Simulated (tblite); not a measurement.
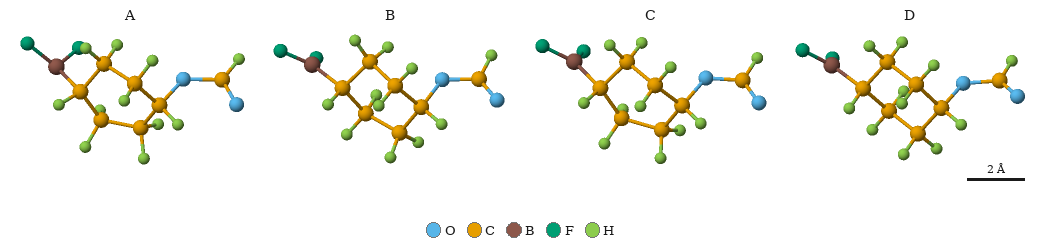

4 geometries from one relaxation of C7H11BF2O2, in shuffled order. Style: ball-and-stick. Shown from a free direction.

Theory: GFN2-xTB geometry optimisation, gas phase in tblite. 

Q: Put them in the order of the run, from the start to the converged end.

A: A, C, B, D. They are steps 0, 19, 35, 89, at +231.6 kJ/mol, +37.9 kJ/mol, +16.3 kJ/mol relative to the last. The atom that moves furthest after the best rigid fit is an H atom (1.13 Å). By element the largest moves are H 1.13 Å, F 1.02 Å, C 0.49 Å, O 0.30 Å, B 0.22 Å. Near-neighbour distances that change, for instance: B–F 1.460 → 1.318 Å, C–O 1.266 → 1.196 Å, C–O 1.385 → 1.316 Å, C–C 1.463 → 1.526 Å. Among the angles between lasting bonds that change: O–C–H 120.1° → 108.3°, C–B–F 113.8° → 124.0°, O–C–O 118.2° → 127.6°. After 89 geometry steps the energy has fallen by 231.6 kJ/mol. Cost: 0.69 s on 1 thread of Arm Neoverse V2, with other jobs on the host.
